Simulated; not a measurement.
# Layer-resolved density of states of Y/Cu(110)

The density of states of Y/Cu(110), projected onto the atoms of each layer (PBE, 6 × 6 k-points in the plane). Symbols along the top name the layers, the dashed line is the Fermi level. The brightest or darkest 1 % of values share one colour.

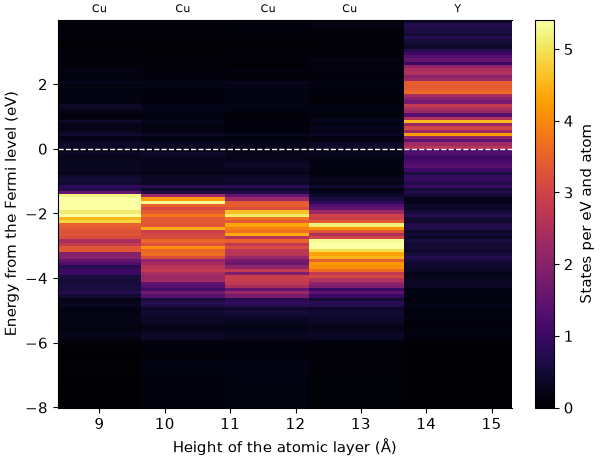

Within 1 eV of the Fermi level the Y layer at 14.5 Å has the most states, 1.90 per eV and atom, and the Cu layers at 11.6 and 12.8 Å the fewest, 0.24. There is one Y atom to 18.4 Å² of surface. Y sits on the upper face alone, in hollows; whether it would rather sit elsewhere isn't told here. The lower face is bare.

Values given without a source come from calculations.

Cost of the run (relaxation of atoms and DOS, PBE, YCu8, 18 atoms, k-mesh 6×6×1, cutoff 420 eV): 13 min of wall time on 4 threads of Arm Neoverse V2, shared host.
